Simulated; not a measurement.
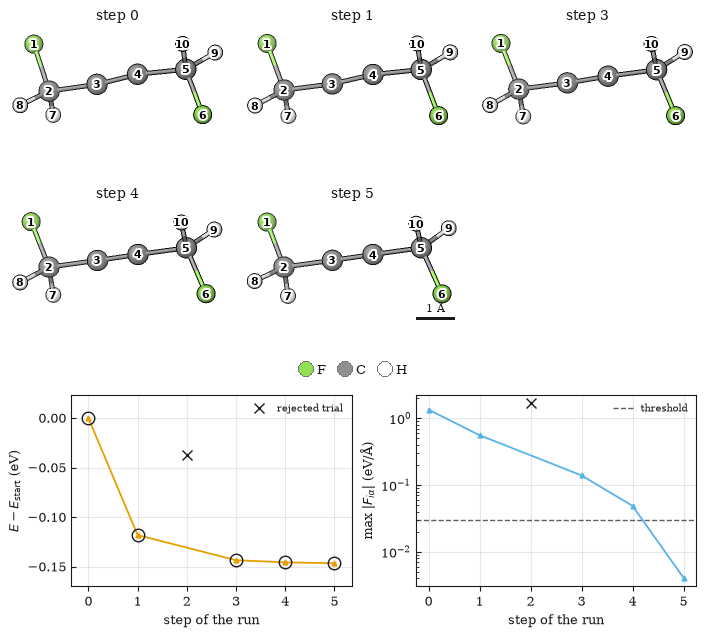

Frames of a relaxation of C₄H₄F₂ (coarse preliminary run), marked on the history of the run. Style: ball-and-stick. Shown at a tilt.

The start comes from a force field.

The calculation used RKS PBE-D4/def2-SVP. Settings: force threshold 0.03 eV/Å; at most 200 steps.

### Describe the path.

After 4 accepted moves (5 points after the start) the energy has fallen by 0.147 eV. The largest force component goes from 1.4 to 0.0041 eV/Å. The line search rejected the trial step at point 2 of the run, counted from 0. The atom that moves furthest after the best rigid fit is F6 (0.12 Å). Largest moves by element: F 0.12 Å, H 0.09 Å, C 0.07 Å. Some distances before and after: C2–H7 1.081 → 1.115 Å, C5–F6 1.357 → 1.387 Å, C5–H9 1.088 → 1.115 Å, C2–C3 1.447 → 1.462 Å. Bond angles that change, for instance: C3–C4–C5 172.2° → 179.7°, C2–C3–C4 174.0° → 179.7°, H7–C2–H8 111.6° → 107.7°. Cost: 5.5 s on 4 threads of Arm Neoverse V2, on a shared host. From step 0 to 1: F1 moves most (0.05 Å), energy −0.118 eV. From step 1 to 3: F6 moves most (0.05 Å), energy −0.025 eV. From step 3 to 4: F atoms move most (0.02 Å), energy −0.002 eV. From step 4 to 5: F atoms move most (0.05 Å), energy −0.001 eV.

```csv
step,"E − E(0), eV","largest force component, eV/Å",note
0,0.0000,1.3510,
1,-0.1181,0.5599,
2,-0.0372,1.6729,rejected
3,-0.1435,0.1398,
4,-0.1457,0.0488,
5,-0.1465,0.0041,
```
